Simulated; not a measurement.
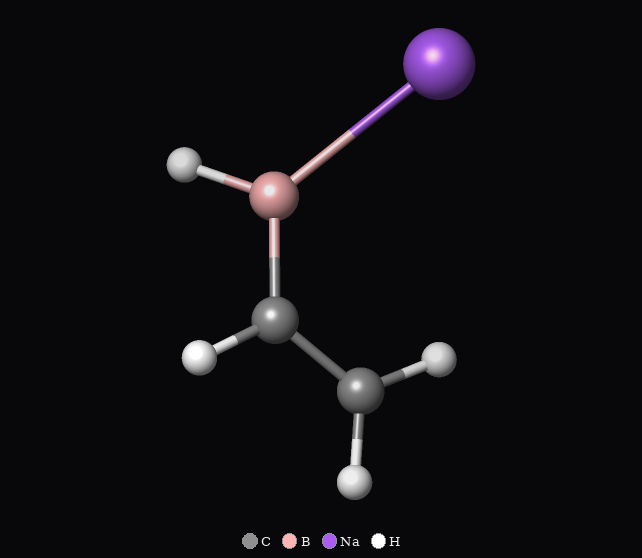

Rendered structure (ball-and-stick style).

The geometry was computed by an optimisation with PBE0-D4/def2-TZVP. No frequency run is at hand to confirm it as a minimum.

Which formula does it have?

C2H4BNa, 8 atoms: 2 carbon, 4 hydrogen, 1 boron and 1 sodium.

How many sets of symmetry-equivalent atoms are there?

8: 1 C, 1 C, 1 B, 1 Na, 1 H, 1 H, 1 H, 1 H.

How many bonds of each kind are drawn?

3 C–H, 1 C–C, 1 C–B, 1 B–H, 1 B–Na. Sticks follow a distance rule.

More results for the same structure follow; atom numbers are the same in all pictures, views and colours differ.

**Geometry**

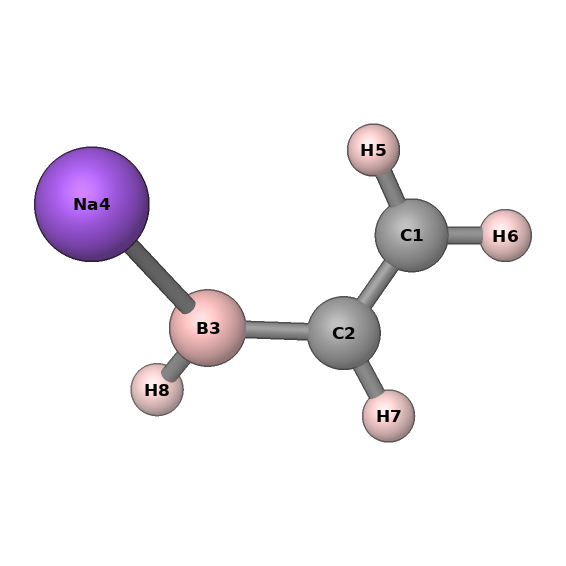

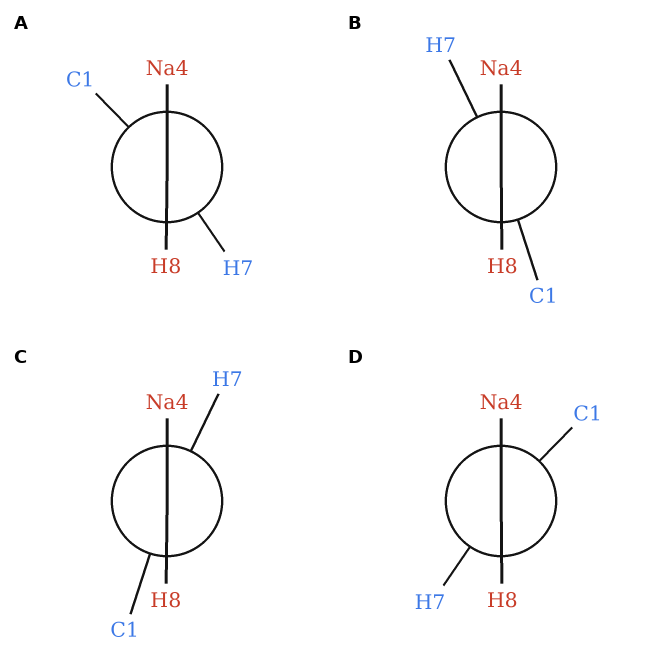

Depth is shown by fading: the farther an atom, the more it takes the colour of the background. Bonds that would overlap in a projection are set slightly apart. No frequency run is at hand to confirm it as a minimum.

Which Newman projection shows the view along B3–C2, with B3 in front?

A. The torsion angle Na4–B3–C2–C1 is −44°, synclinal (gauche).

**Electronic properties**

No frequency run is at hand to confirm it as a minimum. Method: RKS PBE0-D4/def2-TZVPP.

What is the dispersion correction?

−11.0 kJ/mol.

Estimate the LUMO energy (Kohn–Sham orbital).

−1.26 eV.

What is the HOMO energy (Kohn–Sham orbital)?

−4.38 eV.

**Dipole moment**

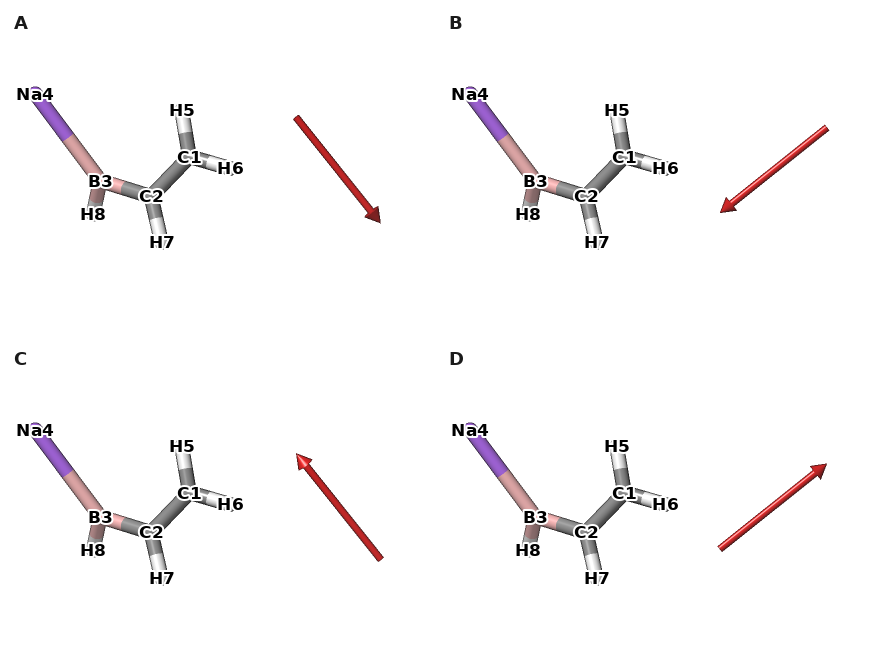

The same molecule four times, each with an arrow. No frequency run is at hand to confirm it as a minimum. Properties computed with RKS PBE0-D4/def2-TZVP.

Which arrow points along the dipole moment, from the negative to the positive end?

C. The dipole moment is 4.88 D; it points from the side of H7 to the side of Na4 (the outermost atoms at the two ends).

**Charges**

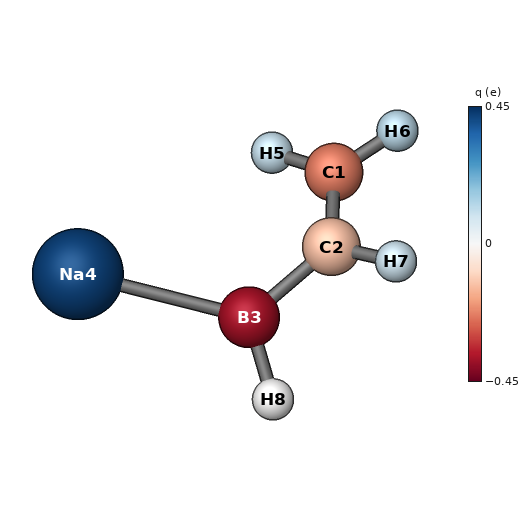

Atoms are coloured by their Mulliken charges. No frequency run is at hand to confirm it as a minimum. Properties computed with RKS PBE0-D4/def2-TZVP.

Give the Mulliken charges atom by atom.

```csv
atom,value (e)
C1,−0.23
C2,−0.13
B3,−0.37
Na4,0.42
H5,0.11
H6,0.12
H7,0.09
H8,0.00
```

Mulliken values depend strongly on the basis set and can even reverse the polarity of a bond.

Wall-clock times with 8 atoms in the input: PBE0-D4/def2-TZVPP, 2.8 s; PBE0-D4/def2-TZVP, 24 s. They ran on 2 threads of Arm Neoverse V1. Launch command: `dft run in.yaml --threads 2 --pin off --events-out ev --progress --plain --max-ram 4352MiB`. Each time covers all that its run computed. The hosts were shared, so the times are rough. The program was a development build.
